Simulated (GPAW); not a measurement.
# The basis that the transmission of a Au chain with a Cl atom bridging one bond needs

Wanted: the zero-bias transmission of a Au chain with a Cl atom bridging one bond on a ladder of levels, with run times.

Method: GPAW LCAO, PAW setups; Landauer transmission from Green's functions with principal layers (ASE), zero bias, in GPAW 26.7.0.

### Step 1. Starting point

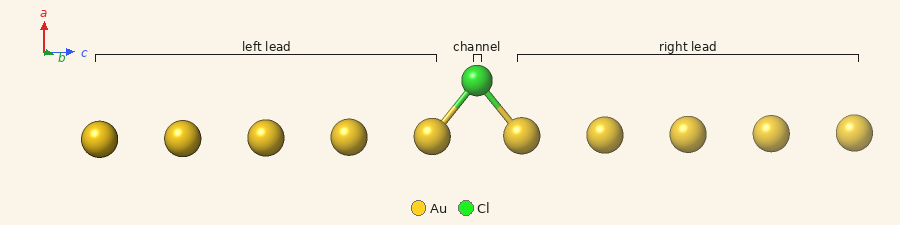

Start, viewed from the side, with the c axis across the page; gold yellow, chlorine green.

The cell holds 11 atoms: 10 Au and 1 Cl. Cell: a = 9.000 Å, b = 9.000 Å, c = 26.200 Å, α = 90.0°, β = 90.0°, γ = 90.0°. Regions: left lead, 5 atoms (5 Au); channel, 1 atom (1 Cl); right lead, 5 atoms (5 Au). Vacuum lies along a and b. The structure is stacked along c, and the current runs across the ab planes.

Coordinates:

```cif
data_structure
_symmetry_space_group_name_H-M 'P 1'
_symmetry_Int_Tables_number 1
_cell_length_a 9.0000
_cell_length_b 9.0000
_cell_length_c 26.2000
_cell_angle_alpha 90.000
_cell_angle_beta 90.000
_cell_angle_gamma 90.000
_cell_volume 2122.20
loop_
_atom_site_label
_atom_site_type_symbol
_atom_site_fract_x
_atom_site_fract_y
_atom_site_fract_z
_atom_site_occupancy
Au1 Au 0.50000 0.50000 0.04962 1
Au2 Au 0.50000 0.50000 0.14885 1
Au3 Au 0.50000 0.50000 0.24809 1
Au4 Au 0.50000 0.50000 0.34733 1
Au5 Au 0.50000 0.50000 0.44656 1
Cl6 Cl 0.69060 0.50000 0.50000 1
Au7 Au 0.50000 0.50000 0.55344 1
Au8 Au 0.50000 0.50000 0.65267 1
Au9 Au 0.50000 0.50000 0.75191 1
Au10 Au 0.50000 0.50000 0.85115 1
Au11 Au 0.50000 0.50000 0.95038 1
```

### Step 2. GPAW, dzp

The script solves lead and junction separately, takes H and S in the orbital basis, and joins semi-infinite leads through their self-energies; the dzp basis is the working standard.

The input, run.py:

```python
import json
import numpy as np
from ase import Atoms
from ase.transport.calculators import TransportCalculator
from gpaw import GPAW, FermiDirac
from gpaw.lcao.tools import get_lcao_hamiltonian
from scipy.linalg import eigh

# The junction with lead layers at both ends, along the third cell vector
device = Atoms(
    ['Au', 'Au', 'Au', 'Au', 'Au', 'Cl', 'Au', 'Au', 'Au', 'Au', 'Au'],
    positions=[
        [4.50000, 4.50000, 1.30000],
        [4.50000, 4.50000, 3.90000],
        [4.50000, 4.50000, 6.50000],
        [4.50000, 4.50000, 9.10000],
        [4.50000, 4.50000, 11.70000],
        [6.21542, 4.50000, 13.10000],
        [4.50000, 4.50000, 14.50000],
        [4.50000, 4.50000, 17.10000],
        [4.50000, 4.50000, 19.70000],
        [4.50000, 4.50000, 22.30000],
        [4.50000, 4.50000, 24.90000]],
    cell=[[9.0, 0.0, 0.0], [0.0, 9.0, 0.0], [0.0, 0.0, 26.2]],
    pbc=True)

# One principal layer of the lead: the first 3 atoms of the device
lead = Atoms(
    ['Au', 'Au', 'Au'],
    positions=[
        [4.50000, 4.50000, 1.30000],
        [4.50000, 4.50000, 3.90000],
        [4.50000, 4.50000, 6.50000]],
    cell=[[9.0, 0.0, 0.0], [0.0, 9.0, 0.0], [0.0, 0.0, 7.8]],
    pbc=True)

settings = dict(mode='lcao', basis='dzp', xc='PBE', h=0.2,
                occupations=FermiDirac(0.1), maxiter=250,
                mixer=dict(beta=0.1, nmaxold=8, weight=100.0),
                convergence=dict(density=0.0001))
energies = np.arange(-2, 2 + 1e-9, 0.05)
eta = 0.0001
n1, n2 = 1, 1
# k and -k transmit alike, so half of the mesh across the current serves
mesh = [(i, j) for i in range(n1) for j in range(n2) if (i, j) <= (-i % n1, -j % n2)]
weights = np.array([1 if (i, j) == (-i % n1, -j % n2) else 2 for i, j in mesh]) / (n1 * n2)

# [... helper functions left out ...]
fermi_lead = ground_state(lead, (1, 1, 15), 'lead.txt')
fermi_device = ground_state(device, (1, 1, 3), 'device.txt')
# [... loop over the mesh left out, but for ...]
        # Shift the lead onto the potential of the device's first layer
        shift = ((H[:, 0, 0] - H0[:, 0, 0]) / S0[0, 0]).real.mean()
# [...]
kT = 8.617333e-5 * 77
bias = [0.1, 0.2, 0.5, 1.0, 1.5, 2.0]
# [... integrals and printing left out ...]
```

Command:

```
> OMP_NUM_THREADS=1 OPENBLAS_NUM_THREADS=1 python run.py
```

Output:

```text
basis functions: device 163, principal layer 45
Fermi level: lead -4.6464 eV, device -4.3285 eV; lead shifted by -0.0216 eV
largest coupling past the next layer 2.46e-07 eV, largest misfit of the first layer 0.074 eV
  E-E_F (eV)   T (one spin)  [channel counts left out]
    -2.000    1.4070e+00
    -1.950    1.5021e+00
    -1.900    1.5561e+00
    -1.850    1.6140e+00
    -1.800    1.7042e+00
    -1.750    1.8605e+00
    -1.700    2.0915e+00
    -1.650    2.0923e+00
    -1.600    1.6142e+00
    -1.550    1.3103e+00
    -1.500    1.2055e+00
    -1.450    1.1712e+00
    -1.400    1.1599e+00
    -1.350    1.1566e+00
    -1.300    1.1602e+00
    -1.250    1.1750e+00
[...]
1.650    1.5265e-01
     1.700    1.7030e-01
     1.750    1.8871e-01
     1.800    2.0777e-01
     1.850    2.2738e-01
     1.900    2.4742e-01
     1.950    2.6776e-01
     2.000    2.8829e-01
conductance at 77 K: 0.099166 G0 a cell; thermopower 14.74 uV/K
current from the zero-bias T(E) at 0.1 V: 0.79063 uA
current from the zero-bias T(E) at 0.2 V: 1.7402 uA
current from the zero-bias T(E) at 0.5 V: 6.4042 uA
current from the zero-bias T(E) at 1.0 V: 19.683 uA
current from the zero-bias T(E) at 1.5 V: 37.487 uA
current from the zero-bias T(E) at 2.0 V: 59.096 uA
```

Wall time 32 s (1 thread of Arm Neoverse V1, shared host); peak memory 0.89 GiB.

This step gave:

| Quantity | Value |
| --- | --- |
| conductance | 0.09917 G₀ |
| thermopower | 14.74 μV/K |
| largest coupling past the next principal layer | 2.46e-7 eV |
| largest misfit of the first principal layer | 0.07435 eV |
| shift that aligns the lead | -0.02162 eV |
| basis functions of the junction | 163 |
| basis functions of a principal layer | 45 |
| transmission at the Fermi level (one spin) | 0.09860 |

One spin. Table of transmission, zone mean by energy, zero at the Fermi level:

```csv
energy (eV),"transmission, zone mean"
-2.000,1.41
-1.800,1.70
-1.650,2.09
-1.600,1.61
-1.400,1.16
-1.200,1.18
-1.000,1.13
-0.800,1.06
-0.600,0.897
-0.400,0.675
-0.200,0.388
0.000,0.0986
0.200,0.0209
0.400,0.00480
0.600,0.00280
0.800,0.00699
1.000,0.0163
1.200,0.0392
1.400,0.0787
1.600,0.136
1.800,0.208
2.000,0.288
```

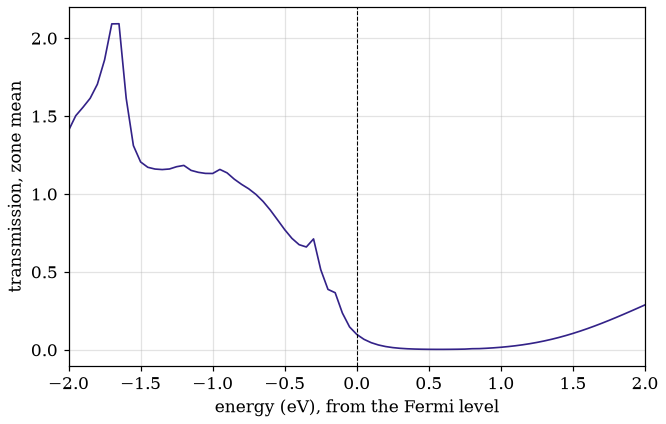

Transmission, zone mean against energy.

Not self-consistent under bias; the bias window is split evenly. The current through one cell, from the zero-bias transmission by bias:

```csv
bias (V),"current through one cell, from the zero-bias transmission (μA)"
0.100,0.791
0.200,1.74
0.500,6.40
1.000,19.7
1.500,37.5
2.000,59.1
```

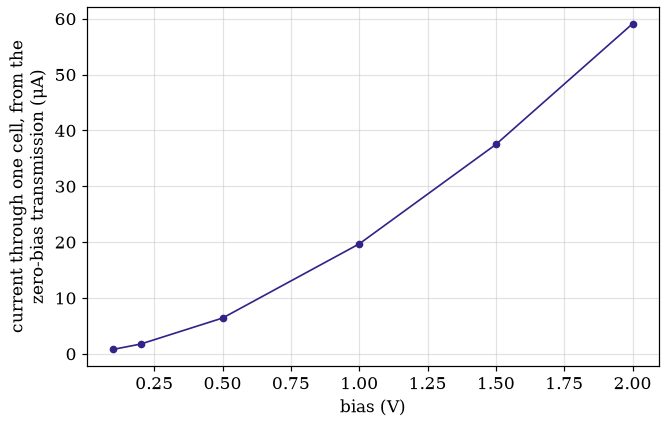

Current through one cell, from the zero-bias transmission, plotted against bias.

The transmission of the three most open eigenchannels by energy, zero at the Fermi level:

```csv
energy (eV),channel 1,channel 2,channel 3
-2.0000,0.875,0.364,0.169
-1.7500,0.997,0.691,0.172
-1.5000,0.972,0.190,0.0438
-1.2500,0.937,0.213,0.0152
-1.0000,0.954,0.136,0.0291
-0.7500,0.914,0.0998,0.0174
-0.5000,0.686,0.0699,0.0106
-0.2500,0.465,0.0427,0.00679
0.0000,0.0986,1.8e-11,0
0.2500,0.0141,0,0
0.5000,0.00304,0,0
0.7500,0.00454,0,0
1.0000,0.0163,0,0
1.2500,0.0474,0,0
1.5000,0.105,0,0
1.7500,0.189,0,0
2.0000,0.288,0,0
```

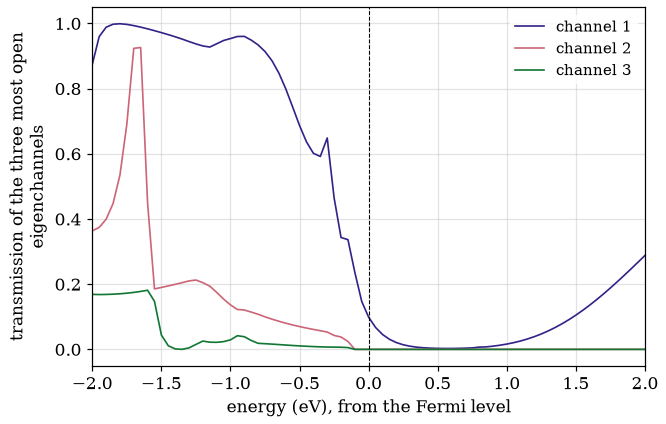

Transmission of the three most open eigenchannels, plotted against energy.

Couplings past the next layer reach 2.5e-7 eV, small enough to drop; the matrix elements of the cell's first layer differ from the bulk lead's by up to 0.074 eV. That layer keeps its own values in the calculation, and only beyond it is the lead taken as perfect. The Fermi levels of lead and junction count from different zeros of potential, one for each periodic cell; with both set to zero, the small remaining shift is what aligns them. Without spin-orbit coupling, which is large for these atoms, channel counts and T are those of the scalar-relativistic bands. By hand: G = 0.09917 × 77.48 μS = 7.68 μS, a resistance of 130 kΩ; at 0.1 V a linear junction would pass 0.768 μA, and the integral over the bias window gives 0.791 μA. Mott's formula, S = -(π²/3)(k_B²T/e) d ln T/dE, has the prefactor 1.88 μV/K·eV at 77 K; T = 0.1467 at -0.05 eV and 0.06720 at 0.05 eV give a slope of -7.81 per eV and S = 14.7 μV/K, beside 14.7 μV/K from the thermal integral, which interpolates the same grid.

### Step 3. Single-zeta polarised basis

The second zeta is dropped, the polarisation orbitals stay.

run.py: that of step 2 with these lines changed.

```diff
@@ -36,3 +36,3 @@
 
-settings = dict(mode='lcao', basis='dzp', xc='PBE', h=0.2,
+settings = dict(mode='lcao', basis='szp(dzp)', xc='PBE', h=0.2,
                 occupations=FermiDirac(0.1), maxiter=250,
```

Output:

```text
basis functions: device 99, principal layer 27
Fermi level: lead -4.4852 eV, device -4.1025 eV; lead shifted by -0.0378 eV
largest coupling past the next layer 2.47e-07 eV, largest misfit of the first layer 0.088 eV
  E-E_F (eV)   T (one spin)  [channel counts left out]
    -2.000    1.3719e+00
    -1.950    1.4035e+00
    -1.900    1.4579e+00
    -1.850    1.5651e+00
    -1.800    1.7859e+00
    -1.750    2.0826e+00
    -1.700    1.7384e+00
    -1.650    1.2902e+00
    -1.600    1.1411e+00
    -1.550    1.0936e+00
    -1.500    1.0760e+00
    -1.450    1.0685e+00
    -1.400    1.0651e+00
    -1.350    1.0636e+00
    -1.300    1.0636e+00
    -1.250    1.0668e+00
[...]
1.650    1.6682e-01
     1.700    1.8395e-01
     1.750    2.0153e-01
     1.800    2.1946e-01
     1.850    2.3764e-01
     1.900    2.5597e-01
     1.950    2.7436e-01
     2.000    2.9271e-01
conductance at 77 K: 0.053334 G0 a cell; thermopower 19.86 uV/K
current from the zero-bias T(E) at 0.1 V: 0.43727 uA
current from the zero-bias T(E) at 0.2 V: 1.0808 uA
current from the zero-bias T(E) at 0.5 V: 4.8322 uA
current from the zero-bias T(E) at 1.0 V: 17.201 uA
current from the zero-bias T(E) at 1.5 V: 33.496 uA
current from the zero-bias T(E) at 2.0 V: 53.259 uA
```

Elapsed: 26 s, on 1 thread; peak memory 0.88 GiB.

Numbers from this step:

```yaml
conductance: 0.05333 G₀
thermopower: 19.86 μV/K
largest_coupling_past_the_next_principal_layer: 2.47e-7 eV
largest_misfit_of_the_first_principal_layer: 0.08801 eV
shift_that_aligns_the_lead: -0.03780 eV
basis_functions_of_the_junction: 99
basis_functions_of_a_principal_layer: 27
transmission_at_the_fermi_level_one_spin: 0.05270
```

One spin. Transmission, zone mean against energy, zero at the Fermi level:

```csv
energy (eV),"transmission, zone mean"
-2.0000,1.37
-1.7500,2.08
-1.5000,1.08
-1.2500,1.07
-1.0000,1.04
-0.7500,0.943
-0.5000,0.708
-0.2500,0.403
0.0000,0.0527
0.2500,0.00421
0.5000,9.2e-4
0.7500,0.00411
1.0000,0.0194
1.2500,0.0566
1.5000,0.119
1.7500,0.202
2.0000,0.293
```

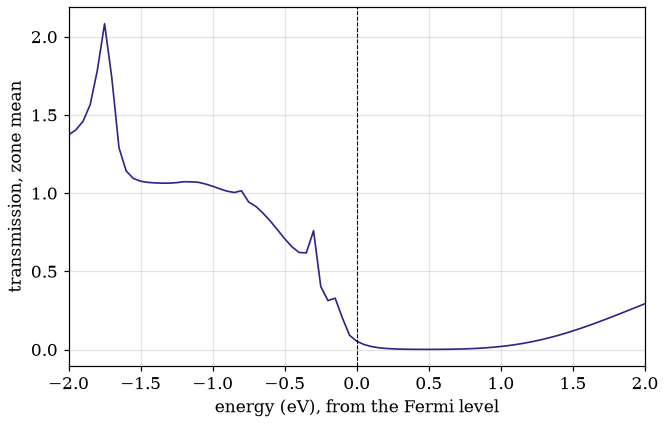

Transmission, zone mean, plotted against energy.

Not self-consistent under bias; the bias window is split evenly. The current through one cell, from the zero-bias transmission by bias:

```csv
bias (V),"current through one cell, from the zero-bias transmission (μA)"
0.100,0.437
0.200,1.08
0.500,4.83
1.000,17.2
1.500,33.5
2.000,53.3
```

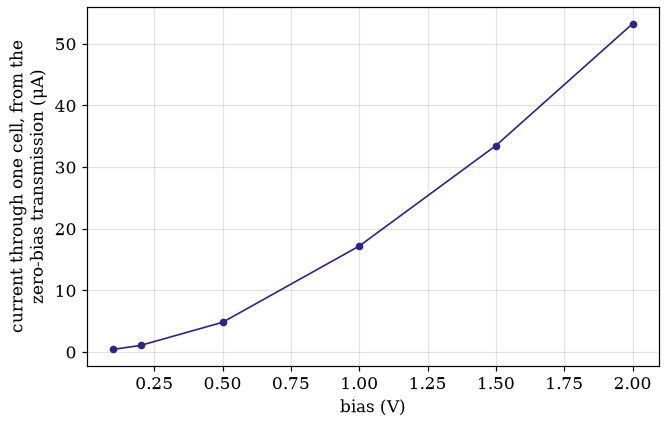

Current through one cell, from the zero-bias transmission against bias.

The transmission of the three most open eigenchannels by energy, zero at the Fermi level:

```csv
energy (eV),channel 1,channel 2,channel 3
-2.000,0.998,0.253,0.121
-1.500,0.929,0.143,0.00426
-1.000,0.895,0.130,0.0160
-0.500,0.607,0.0807,0.0146
0.000,0.0527,4.9e-11,3.8e-12
0.500,9.2e-4,0,0
1.000,0.0194,0,0
1.500,0.119,0,0
2.000,0.293,0,0
```

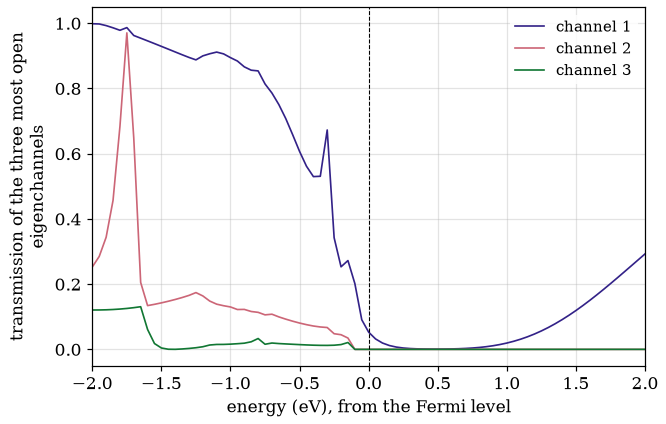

Transmission of the three most open eigenchannels against energy.

The conductance, 0.0533 G₀, lies 46 % below that of the dzp run.

### Step 4. GPAW, sz: basis = "sz(dzp)"

One function for each valence shell of the setup, as for a first survey of a large system.

run.py: that of step 3 with these lines changed.

```diff
@@ -36,3 +36,3 @@
 
-settings = dict(mode='lcao', basis='szp(dzp)', xc='PBE', h=0.2,
+settings = dict(mode='lcao', basis='sz(dzp)', xc='PBE', h=0.2,
                 occupations=FermiDirac(0.1), maxiter=250,
```

Output:

```text
basis functions: device 64, principal layer 18
Fermi level: lead -4.4268 eV, device -4.0341 eV; lead shifted by -0.0414 eV
largest coupling past the next layer 2.47e-07 eV, largest misfit of the first layer 0.089 eV
  E-E_F (eV)   T (one spin)  [channel counts left out]
    -2.000    1.3278e+00
    -1.950    1.3707e+00
    -1.900    1.4633e+00
[...]
1.950    3.9833e-01
     2.000    4.1514e-01
conductance at 77 K: 0.035881 G0 a cell; thermopower 19.78 uV/K
current from the zero-bias T(E) at 0.1 V: 0.29449 uA
current from the zero-bias T(E) at 0.2 V: 0.72522 uA
current from the zero-bias T(E) at 0.5 V: 3.7554 uA
current from the zero-bias T(E) at 1.0 V: 14.253 uA
current from the zero-bias T(E) at 1.5 V: 29.003 uA
current from the zero-bias T(E) at 2.0 V: 47.736 uA
```

Wall time 24 s (1 thread); peak memory 0.85 GiB.

Numbers from this step:

```yaml
conductance: 0.03588 G₀
thermopower: 19.78 μV/K
largest_misfit_of_the_first_principal_layer: 0.08862 eV
shift_that_aligns_the_lead: -0.04141 eV
basis_functions_of_the_junction: 64
basis_functions_of_a_principal_layer: 18
transmission_at_the_fermi_level_one_spin: 0.03542
```

One spin. The transmission, zone mean by energy, zero at the Fermi level:

```csv
energy (eV),"transmission, zone mean"
-2.000,1.33
-1.800,2.04
-1.600,1.05
-1.400,1.01
-1.200,1.02
-1.000,0.969
-0.800,0.925
-0.600,0.730
-0.400,0.511
-0.300,0.695
-0.200,0.257
0.000,0.0354
0.200,0.00609
0.400,0.00375
0.600,0.00961
0.800,0.0282
1.000,0.0651
1.200,0.121
1.400,0.192
1.600,0.269
1.800,0.345
2.000,0.415
```

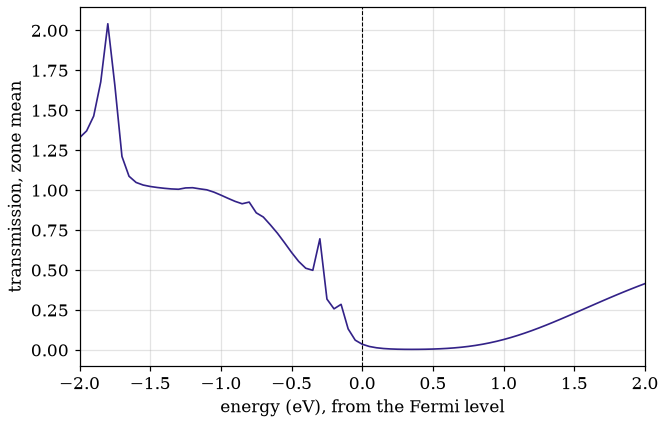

Transmission, zone mean against energy.

The conductance, 0.0359 G₀, lies 64 % below that of the dzp run.

### Step 5. LDA in the dzp basis: xc = "LDA"

Back in the dzp basis, the functional changes from PBE to LDA, to set the spread between functionals beside that between bases.

run.py: that of step 4 with these lines changed.

```diff
@@ -36,3 +36,3 @@
 
-settings = dict(mode='lcao', basis='sz(dzp)', xc='PBE', h=0.2,
+settings = dict(mode='lcao', basis='dzp', xc='LDA', h=0.2,
                 occupations=FermiDirac(0.1), maxiter=250,
```

Output:

```text
basis functions: device 163, principal layer 45
Fermi level: lead -5.0101 eV, device -4.6828 eV; lead shifted by -0.0250 eV
largest coupling past the next layer 2.28e-07 eV, largest misfit of the first layer 0.072 eV
  E-E_F (eV)   T (one spin)  [channel counts left out]
    -2.000    1.2439e+00
    -1.950    1.4572e+00
    -1.900    1.5272e+00
[...]
1.950    2.7402e-01
     2.000    2.9436e-01
conductance at 77 K: 0.11477 G0 a cell; thermopower 15.99 uV/K
current from the zero-bias T(E) at 0.1 V: 0.92222 uA
current from the zero-bias T(E) at 0.2 V: 2.1047 uA
current from the zero-bias T(E) at 0.5 V: 7.5925 uA
current from the zero-bias T(E) at 1.0 V: 22.117 uA
current from the zero-bias T(E) at 1.5 V: 40.588 uA
current from the zero-bias T(E) at 2.0 V: 62.524 uA
```

Run time: 24 s. Hardware: 1 thread; peak memory 0.89 GiB.

Numbers from this step:

| Quantity | Value |
| --- | --- |
| conductance | 0.1148 G₀ |
| thermopower | 15.99 μV/K |
| largest coupling past the next principal layer | 2.28e-7 eV |
| largest misfit of the first principal layer | 0.07183 eV |
| shift that aligns the lead | -0.02504 eV |
| basis functions of the junction | 163 |
| basis functions of a principal layer | 45 |
| transmission at the Fermi level (one spin) | 0.1139 |

The conductance, 0.115 G₀, lies 16 % above that of the dzp run.

### Step 6. The ladder

Times are for 1 thread of Arm Neoverse V1, shared host. Results by setting:

```csv
no.,run,conductance (G₀),time,memory (GiB)
1,dzp,0.09917,32 s,0.89
2,szp,0.05333,26 s,0.88
3,sz,0.03588,24 s,0.85
4,dzp LDA,0.1148,24 s,0.89
```

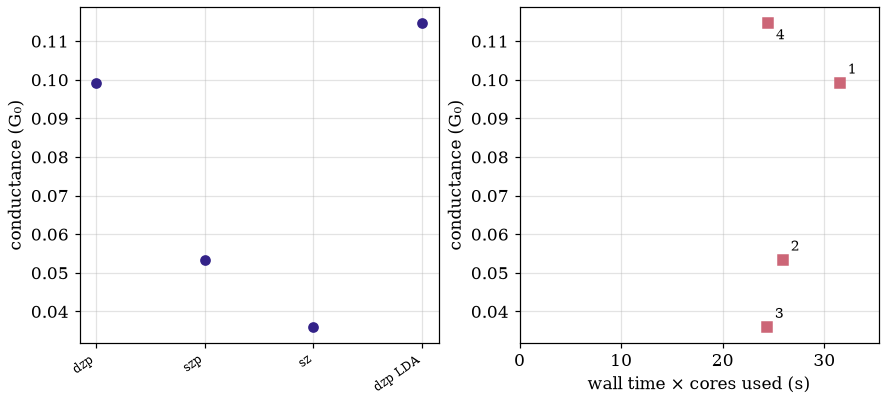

The series as plots; the last panel sets the first result against cost, with the runs numbered as in the table.

(Continued in part 2 of 2.)

[Logs are printed without paths, hosts, clocks, repeated set-up lines and the standing remarks that a program may print on its own settings, such as how far it seeks lower states.]

[Hosts, paths, dates, database ids (printed as entryN), source tags and the programs' standing remarks are cut or masked in the printed files.]
